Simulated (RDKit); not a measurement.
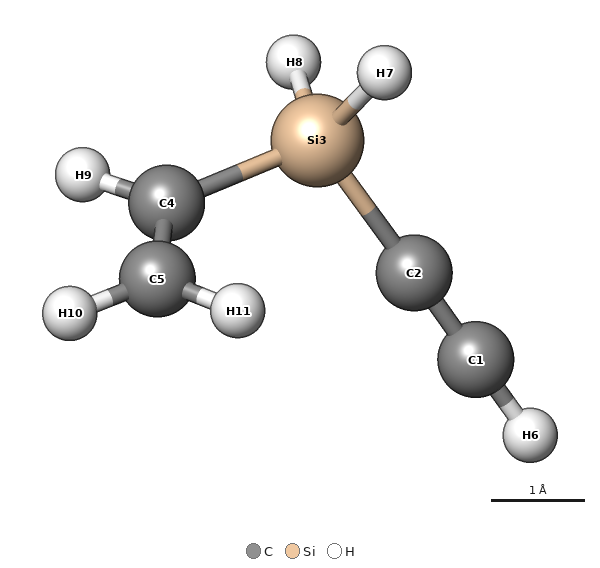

The structure (ball-and-stick view, seen at a tilt; atoms are numbered from 1 in the order of the input). Bond lengths as drawn: C–C 1.20 to 1.32 Å, C–H 1.05 to 1.08 Å, C–Si 1.85 to 1.89 Å and H–Si 1.47 Å.

**C$_{4}$H$_{6}$Si: single-point calculation**

System: C$_{4}$H$_{6}$Si, SMILES C#C[SiH2]C=C.
Method: MMFF94 (RDKit 2026.09.1).

The geometry comes from this level: GFN2-xTB.

The input (job.py):
```python
# MMFF94 energy with RDKit
import json
import numpy as np
from rdkit import Chem
from rdkit.Chem import AllChem
from rdkit.Chem import rdDetermineBonds

m = Chem.MolFromXYZFile("mol.xyz")
rdDetermineBonds.DetermineBonds(m, charge=0)
print("perceived SMILES:", Chem.MolToSmiles(Chem.RemoveHs(m)))
symbols = [a.GetSymbol() for a in m.GetAtoms()]
start = m.GetConformer().GetPositions().copy()

props = AllChem.MMFFGetMoleculeProperties(m, mmffVariant="MMFF94")
ff = AllChem.MMFFGetMoleculeForceField(m, props)
e = ff.CalcEnergy()
g = np.array(ff.CalcGrad()).reshape(-1, 3)
print(f"MMFF94 energy {e:.5f} kcal/mol, gradient norm {np.linalg.norm(g):.4f} kcal/mol/angstrom")
print("atom  type  charge   gradient")
for i, a in enumerate(symbols):
    print(f"{a:<2}{i + 1:<3} {props.GetMMFFAtomType(i):4d} {props.GetMMFFPartialCharge(i):8.4f}  " + " ".join(f"{c:9.4f}" for c in g[i]))
names = ["Bond", "Angle", "StretchBend", "Oop", "Torsion", "VdW", "Ele"]
terms = []
for name in names:
    for other in names:
        getattr(props, f"SetMMFF{other}Term")(other == name)
    terms.append(AllChem.MMFFGetMoleculeForceField(m, props).CalcEnergy())
    print(f"{name:<12} {terms[-1]:11.5f} kcal/mol")
json.dump(dict(symbols=symbols, start=start.tolist(), energy=e, gradient=g.tolist(), charges_other=[props.GetMMFFPartialCharge(i) for i in range(len(symbols))], atom_types=[str(props.GetMMFFAtomType(i)) for i in range(len(symbols))], energy_term_names=names, energy_terms=terms), open("results.json", "w"))
```

File mol.xyz:
```
11

C      2.065740     1.195430     1.366860
C      1.098640     0.498260     1.210710
Si    -0.403000    -0.555690     0.959590
C     -1.153730    -0.120070    -0.716530
C     -0.520670    -0.247390    -1.871520
H      2.918190     1.798300     1.501910
H      0.016420    -1.963250     0.996360
H     -1.370330    -0.256830     2.023320
H     -2.169510     0.257520    -0.727920
H     -0.973580     0.009380    -2.818180
H      0.491810    -0.615680    -1.924600
```

Run on 1 thread of Arm Neoverse V2, 24 GiB of memory available, shared host.

Launch command:
```bash
python job.py
```

Log:
```
perceived SMILES: C#C[SiH2]C=C
MMFF94 energy 25.47617 kcal/mol, gradient norm 47.0144 kcal/mol/angstrom
atom  type  charge   gradient
C 1      4  -0.1770    10.5080    8.9329    1.6394
C 2      4  -0.2940   -11.5387   -8.9733   -3.4149
Si3     19   0.9230    10.2015   -7.3324   15.3517
C 4      2  -0.3790     7.2631    3.1511  -21.9453
C 5      2  -0.3000   -13.2282    3.7130   17.4805
H 6      5   0.1770    -8.8535   -6.7464   -1.4449
H 7      5  -0.2000     1.5650    5.8964    0.7438
H 8      5  -0.2000     5.0909    0.8282   -2.8807
H 9      5   0.1500     0.9349    0.3191   -8.7326
H 10     5   0.1500     4.8309   -2.0692    1.9723
H 11     5   0.1500    -6.7739    2.2805    1.2308
Bond             1.36012 kcal/mol
Angle            0.83752 kcal/mol
StretchBend     -0.43243 kcal/mol
Oop              0.00001 kcal/mol
Torsion          0.00018 kcal/mol
VdW              0.87615 kcal/mol
Ele             22.83462 kcal/mol
```

Results in brief:

```csv
quantity,value
outcome,converged
total energy,0.040599 hartree
largest force,1.012 eV/Å
peak memory,0.094 GiB
```

The RDKit run behind this (11 atoms in its input) needed 0.22 s of wall time on one thread of Arm Neoverse V2. The machine was shared with other jobs, which can slow a run.
